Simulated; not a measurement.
The calculation's input:

```
crystal:
  periodic: [false, false, false]
  atoms:
    - {symbol: Co, position_ang: [0.001325, -0.001240, 0.164978]}
    - {symbol: N, position_ang: [0.002810, -0.004177, 1.809250]}
    - {symbol: O, position_ang: [0.001573, -0.003979, 2.962405]}
    - {symbol: C, position_ang: [1.622625, -0.004859, -0.597524]}
    - {symbol: O, position_ang: [2.671625, -0.007976, -1.061943]}
    - {symbol: C, position_ang: [-0.808140, 1.410204, -0.584396]}
    - {symbol: O, position_ang: [-1.332451, 2.324125, -1.038215]}
    - {symbol: C, position_ang: [-0.815562, -1.402526, -0.595791]}
    - {symbol: O, position_ang: [-1.343814, -2.309562, -1.058754]}
basis:
  gaussian: {orbitals: def2-TZVP, initial_orbitals: start.molden}
hamiltonian: {xc: pbe0, dispersion: d4}
scf: {omitted_lower_state_checks: [starts]}
output: {orbitals: {seedname: orbitals}}
```

Launched as:

```sh
dft run in.yaml --threads 4 --pin off --events-out ev --progress --plain --max-ram 8704MiB
```

Geometry: r2SCAN-D4/def2-SVP.

Theory: RKS PBE0-D4/def2-TZVP.

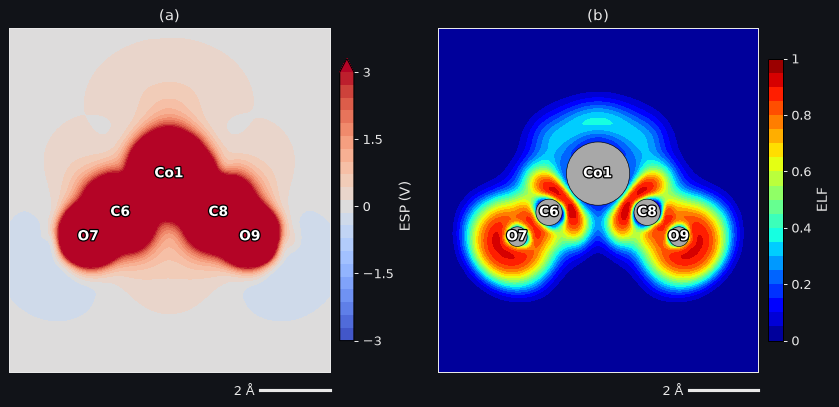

C3CoNO4 (Co(NO)(CO)3). (a) molecular electrostatic potential; (b) ELF on the plane of atoms C6, Co1 and C8. Grey discs cover the atomic cores in the ELF map.

Q: Read the bonding off the picture.

A:
- The plane passes through Co, C and O nuclei.
- C–O (1.15 Å): the ELF peaks at about 0.85 between the atoms: a multiple bond.
- C–Co (1.79 Å): the ELF peaks at about 0.90 in the valence shell of C, 0.6 Å from its nucleus, and is about 0.25 at the midpoint.
- The ELF also peaks beside O9 and O7, away from the bonds: lone-pair regions.
- Outside the dense part of the molecule the potential is most negative (−0.4 V) near O7 and O9.

Run time: the PBE0-D4/def2-TZVP single point behind this (9 atoms in its input) needed 3.8 s of wall time on 4 threads of Intel Xeon 6975P-C. The host was shared, so the time is rough. The program was a development build.
